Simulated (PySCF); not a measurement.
# C5H6OS: NMR shifts in gas and solvents

Aim: compute the NMR shifts of C5H6OS (`CSc1ccco1`), and see what a dielectric continuum does where one was used.

Computed with PySCF 2.14.0, with density-fitted response routines of our own, on a single molecule, in the gas phase or a continuum. Atoms are numbered from 0 throughout.

## Step 1: The molecule as given

13 atoms, charge 0, multiplicity 1; geometry from: GFN2-xTB. The atoms were then displaced at random by about 0.01 Å, so the start is not that level's minimum.

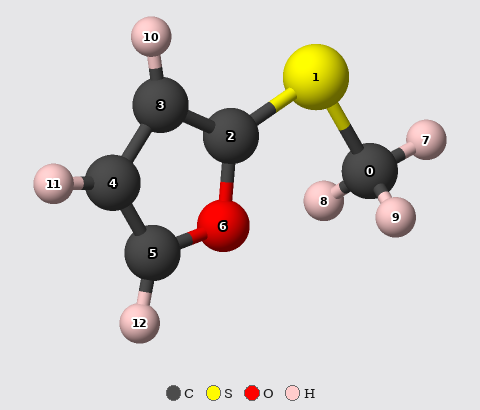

As it starts; carbon dark grey, sulfur yellow, oxygen red, hydrogen pink, atoms numbered.

## Step 2: Geometry optimisation at PBE0-D3(BJ)/def2-TZVP

What the job is given:

```
{"job": {"xc": "PBE0", "basis": "def2-TZVP", "d3": "d3bj", "grid": 2, "shake": 0.01, "kind": "geom"}, "charge": 0, "multiplicity": 1}
C     -2.479700    -0.098660    -0.046540
S     -1.394120     1.358360     0.000510
C      0.119640     0.561810    -0.291780
C      1.433050     1.088120    -0.365640
C      2.249070    -0.024840    -0.619380
C      1.448140    -1.109650    -0.663250
O      0.169380    -0.771360    -0.462900
H     -3.484650     0.315840     0.117950
H     -2.223400    -0.769790     0.748530
H     -2.440420    -0.544580    -1.017840
H      1.662050     2.111870    -0.248210
H      3.320890     0.009610    -0.723160
H      1.625910    -2.143620    -0.831590
```

Launch:

```
$ OMP_NUM_THREADS=1 python probes_run.py task.json out
```

The driver reads the jobs from task.json and runs them one after another.

The log of the run:

```text
step   0  E = -667.19563265  max force = 0.057968
step   1  E = -667.20061399  max force = 0.006790
step   2  E = -667.20090411  max force = 0.001721
step   3  E = -667.20107670  max force = 0.002026
step   4  E = -667.20137293  max force = 0.002783
step   5  E = -667.20098453  max force = 0.009189
step   6  E = -667.20216125  max force = 0.003863
step   7  E = -667.20269124  max force = 0.003526
step   8  E = -667.20338437  max force = 0.003766
step   9  E = -667.20358692  max force = 0.000804
step  10  E = -667.20359285  max force = 0.001380
step  11  E = -667.20360437  max force = 0.000109
optimisation converged
```

Run time: 3 min. Hardware: 1 thread of AMD EPYC 9R45, shared host; peak memory 1.3 GiB.

Step by step: (the energy doesn't fall at every step)

| step | energy from step 0 (eV) | largest force component (eV/Å) |
| --- | --- | --- |
| 0 | 0.0000 | 2.9808 |
| 1 | -0.1355 | 0.3492 |
| 2 | -0.1434 | 0.0885 |
| 3 | -0.1481 | 0.1042 |
| 4 | -0.1562 | 0.1431 |
| 5 | -0.1456 | 0.4725 |
| 6 | -0.1777 | 0.1986 |
| 7 | -0.1921 | 0.1813 |
| 8 | -0.2109 | 0.1937 |
| 9 | -0.2164 | 0.0413 |
| 10 | -0.2166 | 0.0710 |
| 11 | -0.2169 | 0.0056 |

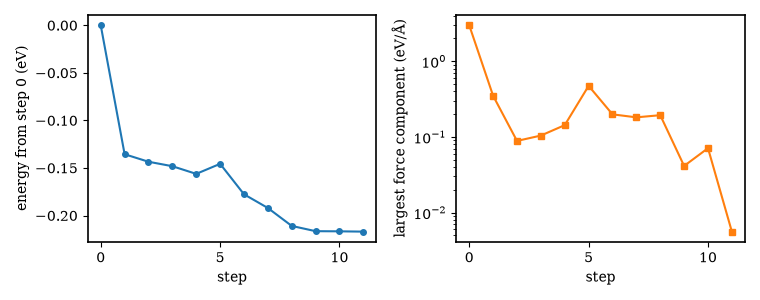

Energy and force, step by step.

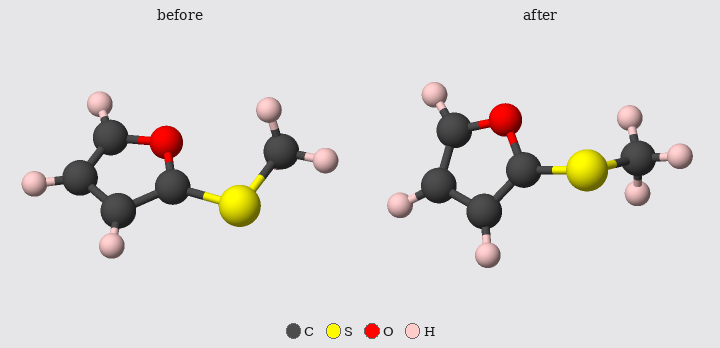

The geometry before (left) and after (right).

Distances of close pairs at the start and the end, largest changes first:

| bond | before (Å) | after (Å) | change (Å) |
| --- | --- | --- | --- |
| C2–C3 | 1.417 | 1.360 | -0.057 |
| C3–H10 | 1.056 | 1.078 | +0.022 |
| C3–C4 | 1.403 | 1.424 | +0.020 |
| C0–H9 | 1.069 | 1.090 | +0.020 |
| C2–O6 | 1.345 | 1.364 | +0.019 |
| C0–H8 | 1.072 | 1.089 | +0.017 |
| C5–H12 | 1.063 | 1.078 | +0.015 |
| C5–O6 | 1.338 | 1.349 | +0.011 |

The end geometry stands in the next job.

| at the end point | value |
| --- | --- |
| point group (found at 0.08 Å tolerance) | C1 |
| rotational constants (GHz, main isotopes) | 5.757, 1.496, 1.340 |
| dipole moment (D) | 1.59 |

## Step 3: Nuclear shieldings: PBE0/pcSseg-2

What the job is given:

```
{"job": {"kind": "nmr", "xc": "PBE0", "basis": "pcSseg-2"}, "charge": 0, "multiplicity": 1}
C     -2.511581     0.073863    -0.094943
S     -1.235481     0.914927     0.869960
C      0.197609     0.338929     0.095043
C      1.163223     0.986310    -0.611220
C      2.155041     0.015575    -0.928185
C      1.713472    -1.151536    -0.400953
O      0.535783    -0.975512     0.231950
H     -3.466563     0.352488     0.352360
H     -2.391091    -1.006556    -0.032149
H     -2.488477     0.400341    -1.134162
H      1.151547     2.031936    -0.872256
H      3.069078     0.164223    -1.480390
H      2.106509    -2.154930    -0.398108
```

With the program's defaults for keys left out, this is: GIAO PBE0/pcSseg-2 NMR shielding, non-relativistic, gas phase.

The log of the run:

```text
coarse grid: 11864 points
cycle   1  E = -667.1481059530  dE =  1.234e+00  |g| = 4.788e-01  |ddm| = 2.765e+00
cycle   2  E = -667.1271234619  dE =  2.098e-02  |g| = 5.976e-01  |ddm| = 8.015e-01
cycle   3  E = -667.1945993087  dE = -6.748e-02  |g| = 9.231e-02  |ddm| = 3.938e-01
cycle   4  E = -667.1959107211  dE = -1.311e-03  |g| = 3.987e-02  |ddm| = 8.670e-02
cycle   5  E = -667.1962126475  dE = -3.019e-04  |g| = 1.501e-02  |ddm| = 4.079e-02
cycle   6  E = -667.1962651907  dE = -5.254e-05  |g| = 4.109e-03  |ddm| = 1.735e-02
cycle   7  E = -667.1962686718  dE = -3.481e-06  |g| = 1.468e-03  |ddm| = 4.699e-03
final grid: 111232 points
cycle   8  E = -667.2005764783  dE = -8.815e-05  |g| = 1.176e-02  |ddm| = 5.036e-02
cycle   9  E = -667.2005455898  dE =  3.089e-05  |g| = 1.719e-02  |ddm| = 1.881e-02
cycle  10  E = -667.2006041076  dE = -5.852e-05  |g| = 2.379e-03  |ddm| = 1.167e-02
cycle  11  E = -667.2006052854  dE = -1.178e-06  |g| = 4.010e-04  |ddm| = 2.309e-03
cycle  12  E = -667.2006053156  dE = -3.018e-08  |g| = 1.804e-04  |ddm| = 5.774e-04
cycle  13  E = -667.2006053224  dE = -6.777e-09  |g| = 6.864e-05  |ddm| = 1.967e-04
cycle  14  E = -667.2006053235  dE = -1.150e-09  |g| = 1.569e-05  |ddm| = 8.055e-05
cycle  15  E = -667.2006053236  dE = -5.298e-11  |g| = 4.330e-06  |ddm| = 1.906e-05
converged SCF energy = -667.2006053236

GIAO shielding tensors (ppm)
atom      isotropic    diamagn.    paramagn.     s11        s22        s33       span
  0 C      162.590     245.541     -82.951    144.388    155.947    187.433     43.045
  1 S      539.401    1057.377    -517.976    376.194    486.236    755.772    379.578
  2 C       25.959     250.913    -224.954    -44.423     41.418     80.882    125.306
  3 C       59.521     257.363    -197.841    -30.312     60.083    148.793    179.105
  4 C       66.212     256.912    -190.700    -21.134     61.667    158.102    179.236
  5 C       31.011     254.030    -223.019    -50.375     37.300    106.109    156.484
  6 O        4.968     393.811    -388.844   -128.437    -75.904    219.245    347.682
  7 H       29.721      29.642       0.079     25.423     26.285     37.454     12.031
  8 H       28.781      31.318      -2.536     23.117     28.055     35.172     12.054
  9 H       29.290      30.803      -1.514     24.306     27.756     35.808     11.502
 10 H       24.705      32.287      -7.582     22.369     23.928     27.819      5.450
 11 H       24.907      30.100      -5.193     23.052     25.788     25.882      2.830
 12 H       23.802      30.140      -6.338     21.110     24.573     25.722      4.612
```

It took 34 s on 1 thread of AMD EPYC 9R45, shared host; peak memory 1.4 GiB.

The references, computed at this level on geometries of the same kind, shield at (ppm): ¹H TMS 31.52, ¹³C TMS 186.0, ¹⁷O H2O 329.5, ³³S CS2 513. Their shielding less the atom's gives the shift. The references are single molecules in the gas phase, so shifts against H2O, NH3, PH3, H3PO4 or CFCl3 are not on the usual liquid scales and can be off by tens of ppm. Atoms listed in one row are averaged.

| atoms | environment | σ (ppm) | δ (ppm) |
| --- | --- | --- | --- |
| C2 | aromatic carbon bearing sulfur | 26.0 | 160.1 |
| C5 | aromatic CH next to the ring oxygen | 31.0 | 155.0 |
| C3 | aromatic CH | 59.5 | 126.5 |
| C4 | aromatic CH | 66.2 | 119.8 |
| C0 | methyl carbon bonded to S | 162.6 | 23.4 |
| H12 | hydrogen on an aromatic CH next to the ring oxygen | 23.80 | 7.72 |
| H10 | hydrogen on an aromatic CH | 24.71 | 6.82 |
| H11 | hydrogen on an aromatic CH | 24.91 | 6.62 |
| H7, H8, H9 | hydrogen on a methyl carbon bonded to S | 29.26 | 2.26 |
| S1 | sulfide sulfur | 539 | -26 |
| O6 | aromatic ring oxygen | 5.0 | 324.6 |

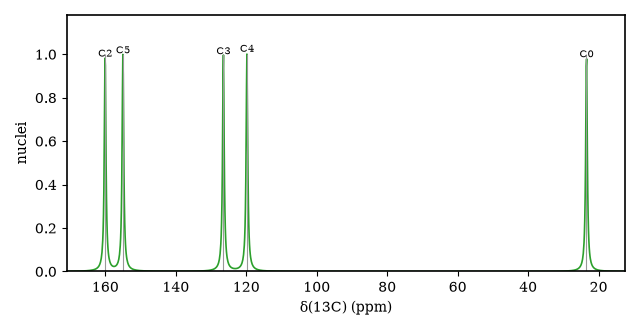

¹³C lines at the computed shifts, without couplings. Lines are broadened to a width of 0.55 ppm (Lorentzian).

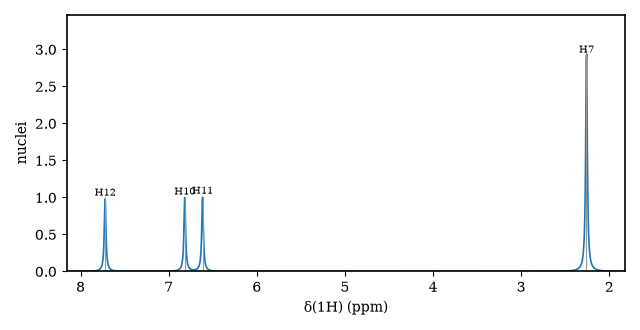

¹H lines at the computed shifts, without couplings. Lines are broadened to a width of 0.02 ppm (Lorentzian).

The run also stored atomic charges by several schemes (e):

| atoms | Mulliken | IAO | Hirshfeld | ESP fit |
| --- | --- | --- | --- | --- |
| C0 | -0.14 | -0.53 | -0.13 | -0.32 |
| S1 | -0.06 | 0.17 | 0.02 | -0.20 |
| C2 | 0.18 | 0.01 | 0.02 | 0.20 |
| C3 | -0.06 | -0.21 | -0.09 | -0.07 |
| C4 | -0.10 | -0.23 | -0.09 | -0.33 |
| C5 | 0.19 | 0.01 | 0.01 | -0.04 |
| O6 | -0.32 | -0.24 | -0.07 | -0.14 |

Mulliken charges:

C0 -0.14; S1 -0.06; C2 0.18; C3 -0.06; C4 -0.10; C5 0.19; O6 -0.32; H7 0.05; H8 0.07; H9 0.06; H10 0.04; H11 0.03; H12 0.05

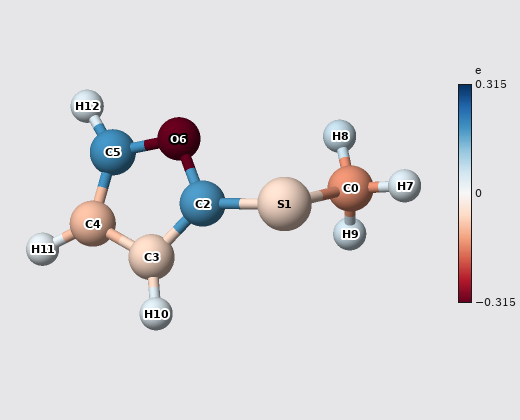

Mulliken charges, as colours on the atoms.

Mayer bond orders: C0–S1 0.97, S1–C2 1.09, C2–C3 1.54, C3–C4 1.26, C4–C5 1.60, C5–O6 1.12, O6–C2 1.05.

Ring of atoms C2, C3, C4, C5, O6: NICS(0) -10.9, NICS(1) -8.7, NICS(1)zz -25.3 ppm (means of both faces).

## Step 4: Nuclear shieldings: KT3/pcSseg-2

The job, as its differences from that of step 3:

```diff
@@ -1,2 +1,2 @@
-{"job": {"kind": "nmr", "xc": "PBE0", "basis": "pcSseg-2"}, "charge": 0, "multiplicity": 1}
+{"job": {"kind": "nmr", "xc": "KT3", "basis": "pcSseg-2", "pop": false}, "charge": 0, "multiplicity": 1}
 C     -2.511581     0.073863    -0.094943
```

With the program's defaults for keys left out, this is: GIAO KT3/pcSseg-2 NMR shielding, non-relativistic, gas phase.

The log of the run:

```text
coarse grid: 11864 points
cycle   1  E = -674.5494928065  dE =  1.038e+00  |g| = 6.377e-01  |ddm| = 3.140e+00
cycle   2  E = -674.3930287031  dE =  1.565e-01  |g| = 1.070e+00  |ddm| = 1.448e+00
cycle   3  E = -674.6304570531  dE = -2.374e-01  |g| = 2.199e-01  |ddm| = 9.864e-01
cycle   4  E = -674.6387066199  dE = -8.250e-03  |g| = 9.202e-02  |ddm| = 2.390e-01
cycle   5  E = -674.6405350103  dE = -1.828e-03  |g| = 3.262e-02  |ddm| = 1.030e-01
cycle   6  E = -674.6408158795  dE = -2.809e-04  |g| = 8.528e-03  |ddm| = 4.189e-02
cycle   7  E = -674.6408306710  dE = -1.479e-05  |g| = 3.719e-03  |ddm| = 1.032e-02
cycle   8  E = -674.6408337782  dE = -3.107e-06  |g| = 1.126e-03  |ddm| = 4.001e-03
final grid: 111232 points
cycle   9  E = -674.6711734174  dE = -4.484e-04  |g| = 1.390e-02  |ddm| = 2.850e-01
cycle  10  E = -674.6710337801  dE =  1.396e-04  |g| = 2.942e-02  |ddm| = 2.400e-02
cycle  11  E = -674.6711967810  dE = -1.630e-04  |g| = 4.562e-03  |ddm| = 2.285e-02
cycle  12  E = -674.6712001860  dE = -3.405e-06  |g| = 2.645e-03  |ddm| = 7.638e-03
cycle  13  E = -674.6712020564  dE = -1.870e-06  |g| = 2.006e-04  |ddm| = 2.413e-03
cycle  14  E = -674.6712020605  dE = -4.143e-09  |g| = 1.544e-04  |ddm| = 6.160e-04
cycle  15  E = -674.6712020656  dE = -5.063e-09  |g| = 6.477e-05  |ddm| = 2.264e-04
cycle  16  E = -674.6712020667  dE = -1.088e-09  |g| = 9.691e-06  |ddm| = 8.698e-05
cycle  17  E = -674.6712020667  dE = -2.069e-11  |g| = 2.819e-06  |ddm| = 1.161e-05
converged SCF energy = -674.6712020667

GIAO shielding tensors (ppm)
atom      isotropic    diamagn.    paramagn.     s11        s22        s33       span
  0 C      158.390     245.087     -86.697    140.495    150.263    184.411     43.916
  1 S      535.342    1059.626    -524.284    378.436    493.345    734.243    355.807
  2 C       34.845     254.154    -219.310    -23.258     48.546     79.247    102.505
  3 C       67.657     260.231    -192.574    -12.969     69.486    146.455    159.424
  4 C       73.626     259.348    -185.722     -4.272     69.777    155.374    159.646
  5 C       39.380     256.381    -217.000    -31.550     44.599    105.092    136.642
  6 O       12.802     395.698    -382.896   -114.812    -61.168    214.385    329.196
  7 H       29.776      29.461       0.315     25.731     26.464     37.132     11.401
  8 H       28.813      31.907      -3.094     23.329     28.106     35.002     11.673
  9 H       29.327      31.270      -1.943     24.521     27.823     35.637     11.116
 10 H       24.991      31.756      -6.765     22.798     24.462     27.714      4.916
 11 H       25.150      28.260      -3.110     23.425     25.692     26.331      2.906
 12 H       23.888      29.735      -5.847     21.432     24.441     25.793      4.361
```

Wall time 46 s (1 thread of AMD EPYC 9R45, shared host); peak memory 1.2 GiB.

Key values: δ C2 148.4, C5 143.9, C3 115.6, C4 109.6, H12 7.74, H10 6.64 ppm.

(Part 1 of 2 ends here.)
